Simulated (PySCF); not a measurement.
Consider C₆H₇O₂PS (SMILES COC(=O)c1pc(C)cs1).

Input file:

```
{"job": {"kind": "nmr", "xc": "PBE0", "basis": "pcSseg-1"}, "charge": 0, "multiplicity": 1}
C      3.680888    -0.182843    -0.475807
O      2.272491    -0.200140    -0.322121
C      1.777014     0.524385     0.702914
O      2.455238     1.163625     1.468902
C      0.330904     0.401292     0.718546
P     -0.508189    -0.549834    -0.445293
C     -2.092991    -0.163109     0.268413
C     -3.361914    -0.713426    -0.305707
C     -2.081043     0.652754     1.354250
S     -0.574863     1.227718     1.932964
H      4.032077     0.837123    -0.646692
H      3.898906    -0.811357    -1.335099
H      4.165946    -0.575387     0.420554
H     -3.341229    -1.802009    -0.295507
H     -3.478801    -0.395013    -1.340390
H     -4.223127    -0.373977     0.264799
H     -2.958304     0.972230     1.889963
```

Launched as:

```sh
OMP_NUM_THREADS=1 python probes_run.py task.json out
```

Geometry: GFN2-xTB.

The calculation used PySCF 2.14.0, PBE0/pcSseg-1, SCF density, gas phase, non-relativistic.

> What can the converged electron density and electron localisation function tell about the bonding?

C–O (1.21 Å): the density is about 3.3 e/Å³ at the midpoint; the ELF peaks at about 0.85 between the atoms (a short, multiple covalent bond).
C–C (1.36 Å): the density is about 2.2 e/Å³ at the midpoint; the ELF peaks at about 0.95 between the atoms (localised, covalent bonding).
C–S (1.71 Å): ρ is about 1.5 e/Å³ halfway; the ELF peaks at about 0.90 between the atoms: a covalent bond.
C–P (1.72 Å): ρ is about 1.3 e/Å³ halfway; the ELF peaks at about 0.90 between the atoms (localised, covalent bonding).

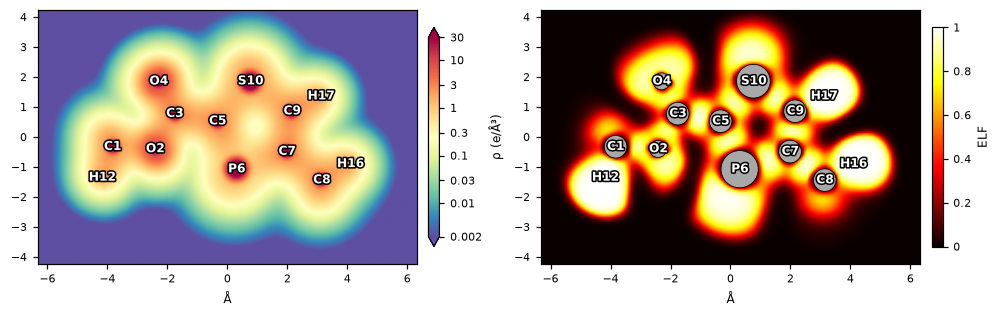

Computed electron density and electron localisation function on the plane of atoms C8, C7 and C9, in this order. Grey discs cover the atomic cores in the ELF map. 

Time and hardware: the PBE0/pcSseg-1 NMR shielding run behind this (17 atoms in its input) took 56 s of wall time on one thread of Arm Neoverse V1, with a peak memory of 0.97 GiB. The host was shared, so the time is rough.
